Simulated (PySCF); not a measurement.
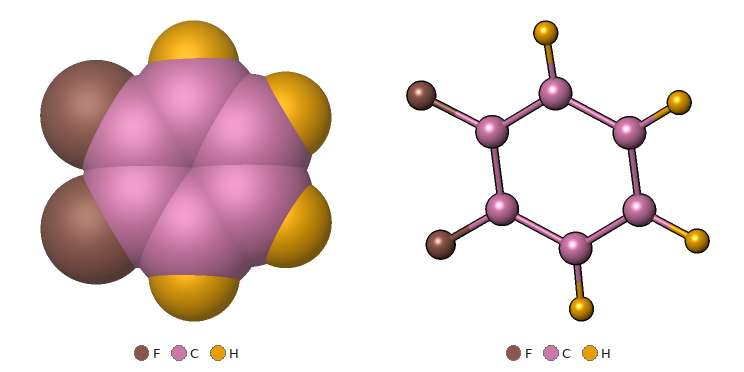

Two views of one molecule.

The computed structure is the end point of a PBE0-D3(BJ)/def2-SVP optimisation. No frequency run is at hand to confirm it as a minimum.

> What is the molecular formula?

C₆H₄F₂, 12 atoms: 6 carbon, 4 hydrogen and 2 fluorine.

> Write the SMILES.

Fc1ccccc1F

The parts below concern this one geometry. Atoms keep their numbers from picture to picture.

## Geometry

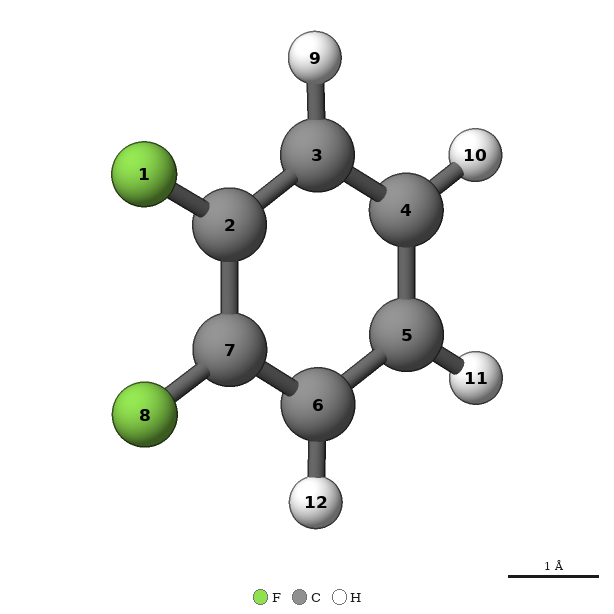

The atoms are numbered. No frequency run is at hand to confirm it as a minimum.

Give these bond angles: C3–C4–C5, C5–C4–H10, C3–C4–H10, C2–C3–C4, C4–C3–H9, C2–C3–H9, C3–C2–C7, F1–C2–C7, F1–C2–C3.

```csv
angle,degrees
C3–C4–C5,120.1
C5–C4–H10,120.3
C3–C4–H10,119.6
C2–C3–C4,119.7
C4–C3–H9,121.9
C2–C3–H9,118.5
C3–C2–C7,120.2
F1–C2–C7,119.2
F1–C2–C3,120.7
```

## Dipole moment

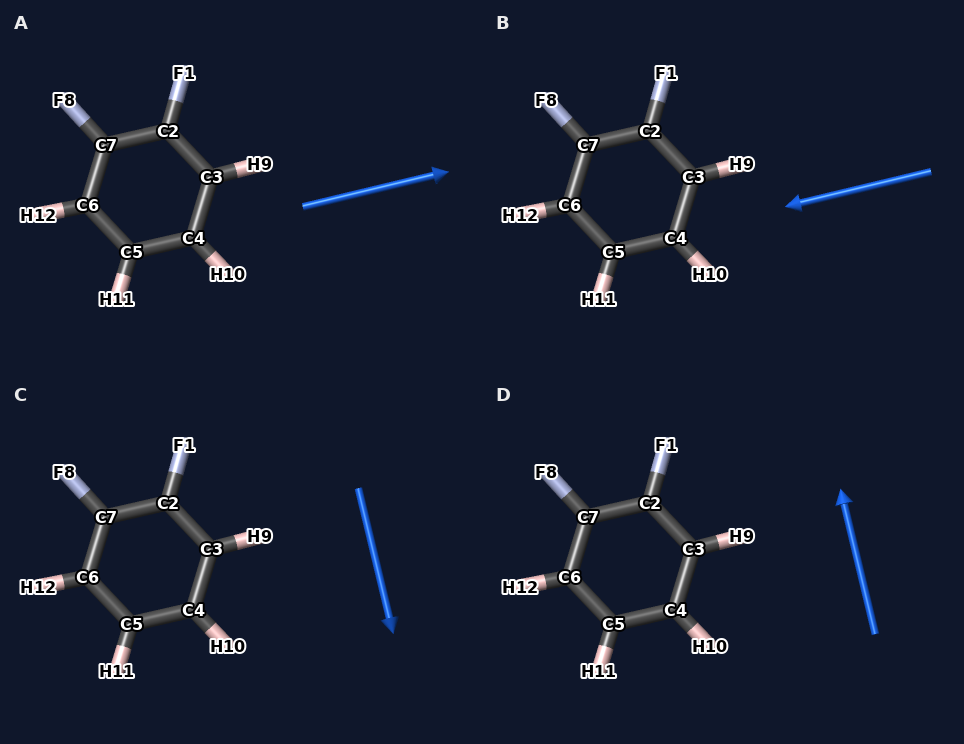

The same molecule four times, each with an arrow. No frequency run is at hand to confirm it as a minimum. Properties computed with B3LYP/pcJ-1, gas phase (PySCF 2.14.0).

> Which arrow points along the dipole moment, from the negative to the positive end?

C. The dipole moment is 2.44 D; it points from the side of F1, F8 to the side of H10, H11 (the outermost atoms at the two ends).

## Ring current

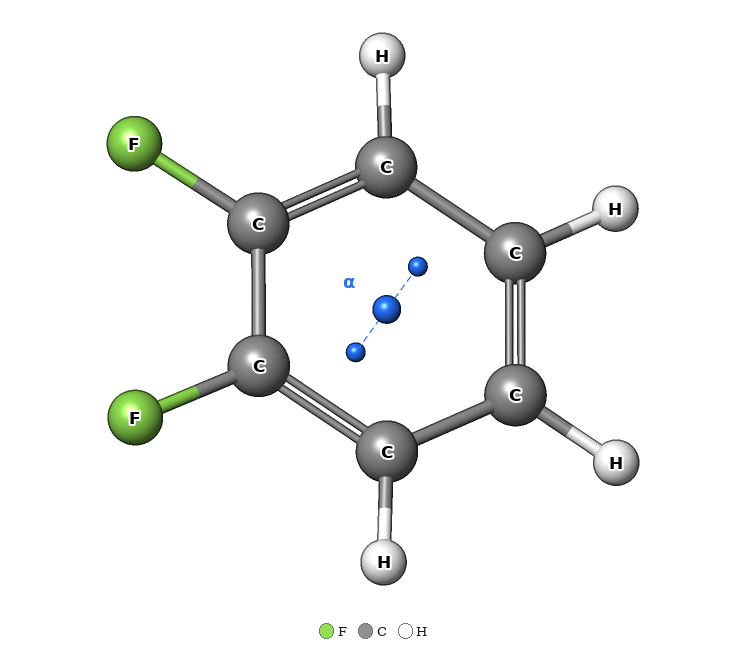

The small points mark where nucleus-independent chemical shifts (NICS) were computed: at the centre of each lettered ring and 1 Å above and below it. No frequency run is at hand to confirm it as a minimum. Method: GIAO PBE0/pcSseg-1 NMR shielding, non-relativistic, gas phase (PySCF 2.14.0).

Give NICS(0), NICS(1) and the out-of-plane component NICS(1)zz for each ring (means of the two sides).

```
ring  members  NICS(0)  NICS(1)  NICS(1)zz
   α       C6    −11.8    −11.6      −27.7
```

Values in ppm.

> What do the values say about the ring currents?

Ring α: diatropic, as in an aromatic ring. NICS is one index among several.

## Spin–spin coupling

No frequency run is at hand to confirm it as a minimum. Properties computed with B3LYP/pcJ-1 indirect spin-spin coupling, non-relativistic, gas phase (PySCF 2.14.0). Isotopes: 13C, 19F, 1H.

Give the spin–spin coupling constants of these pairs, with the number of bonds between them: F1/C2, F1/C7, F1/C3, C2/F8, C6/F8, F1/H9, F1/C4, C3/F8.

| pair | bonds apart | J (Hz) |
| --- | --- | --- |
| F1, C2 | 1 | −316.7 |
| F1, C7 | 2 | 10.1 |
| F1, C3 | 2 | 14.7 |
| C2, F8 | 2 | 10.0 |
| C6, F8 | 2 | 14.8 |
| F1, H9 | 3 | 10.8 |
| F1, C4 | 3 | 3.0 |
| C3, F8 | 3 | −0.9 |

Density functionals are unreliable for couplings to fluorine, so those rows may be far off.

## NMR shielding

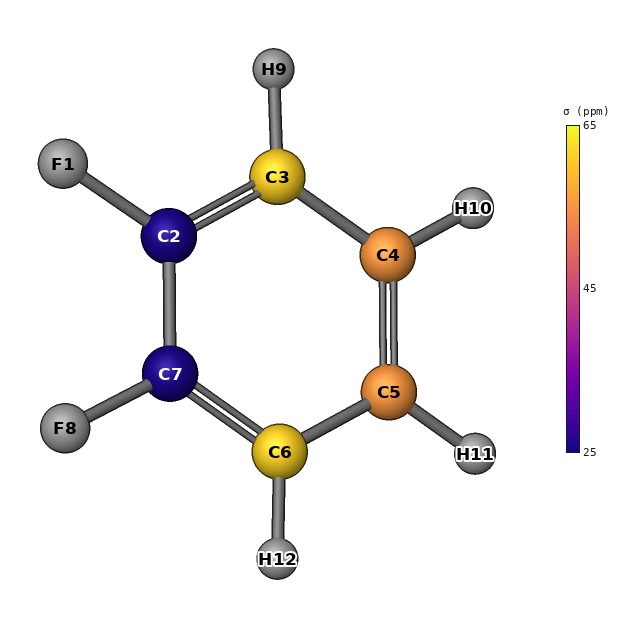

Atoms are coloured by their isotropic NMR shieldings (C only, the others grey). No frequency run is at hand to confirm it as a minimum. Level of theory: GIAO PBE0/pcSseg-1 NMR shielding, non-relativistic, gas phase (PySCF 2.14.0).

> Which C atom is the most shielded (lowest chemical shift)?

C3, C6 (61.4 ppm).

> Which C atom is the least shielded (highest chemical shift)?

C2, C7 (25.9 ppm).

> How wide is the range of C shifts?

35.5 ppm.

List the isotropic NMR shieldings of the C atoms.

| atom | σ (ppm) |
| --- | --- |
| C2 | 25.9 |
| C3 | 61.4 |
| C4 | 55.3 |
| C5 | 55.2 |
| C6 | 61.4 |
| C7 | 25.9 |

Wall times with 12 atoms in the input: PBE0/pcSseg-1 NMR shielding, 15 s; B3LYP/pcJ-1 indirect spin-spin coupling, 31 s; PBE0-D3(BJ)/def2-SVP geometry optimisation, 52 s. They ran on one thread (processor not recorded). Each time covers all that its run computed.
